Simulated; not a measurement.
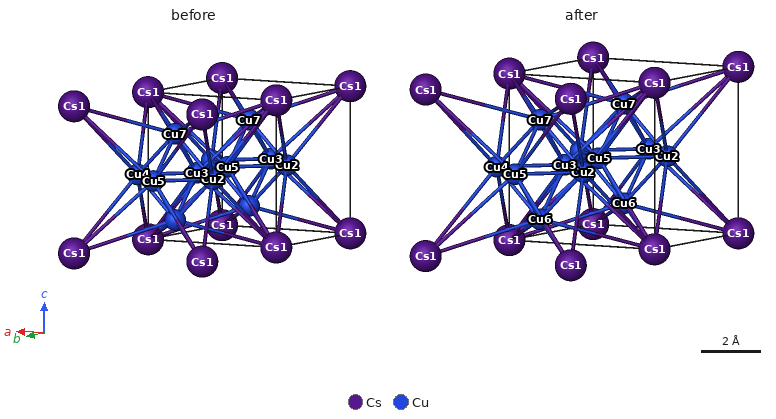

The structure of a crystal of CsCu6 (a generated structure, set up in Pm-3m) (coarse preliminary run) before (left) and after (right) a relaxation, at one scale.

The picture is a ball-and-stick view of the cell of the calculation, repeated 1 × 2 × 1 with one cell outlined, seen from a free direction.

Method: DFT PBE, scalar-relativistic, plane waves, PAW. Set-up: plane-wave cutoff 420 eV; k-point mesh 4 × 4 × 4; occupations gaussian; smearing width 0.1 eV; no spin polarisation; cell and atoms relaxed; force threshold 0.04 eV/Å; at most 70 steps.

### Describe what moved and what it gained.

The largest moves relative to the cell, 0.033 Å, are those of Cu2, Cu3, Cu4, Cu5, Cu6 and Cu7. Cu4 goes along +a. Cs stays in place. Cell: a = b = c 5.085 → 5.755 Å (+13.2 %). Volume +44.9 %. Near-neighbour distances that change, for instance: Cs1–Cu2 3.747 → 4.231 Å, Cu2–Cu3 2.107 → 2.432 Å, Cu2–Cu4 2.105 → 2.316 Å. The space group stays Pm-3m (No. 221). After 7 accepted moves (9 points after the start) the energy has fallen by 4.857 eV per cell of the calculation. Largest force component: 5.1 eV/Å at the start, 0.0078 eV/Å at the end. Pressure: 35.53 GPa at the start and 0.04 GPa at the end. The SCF was repeated twice at an unchanged geometry on a basis and grid sized afresh for the cell, which shifted the energy by 0.168 eV per cell of the calculation at most.

The PBE cell relaxation behind this (7 atoms in its input) needed 1.7 min (wall time) on one thread of Arm Neoverse V1, with a peak memory of 0.48 GiB. Launch command: `dft run input.yaml --threads 1 --pin off --max-ram 2048MiB --backend cpu --events-out ev --progress --plain --runs-dir out`. The host was shared with other jobs. The program was a development build.
